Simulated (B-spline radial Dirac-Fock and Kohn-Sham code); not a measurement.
Neutral mendelevium, M3 (3p3/2) edge at 5539.5 eV (a computed orbital energy). Computed with a B-spline radial atomic code: the first Born approximation on oscillator strengths in a Dirac–Hartree–Slater potential with a Latter tail, continuum alone (no white lines or fine structure).

Predict the main features of the following plot. Energy-differential cross section of an inner-shell edge in electron energy loss, for the beam voltage and collection angle in the key.

The spectrum shows a saw-tooth edge that is largest at threshold: 0.035 b/eV just above threshold, 0.035 b/eV at most and 0.018 b/eV 300 eV higher, for 80 kV, 20 mrad. Integrated over the first 100 eV that is 2.25 b. For 200 kV, 5 mrad the peak is 0.0073 b/eV.

The computed plot:

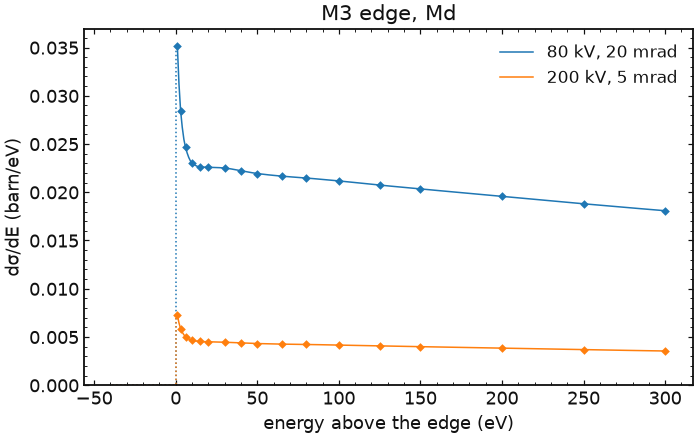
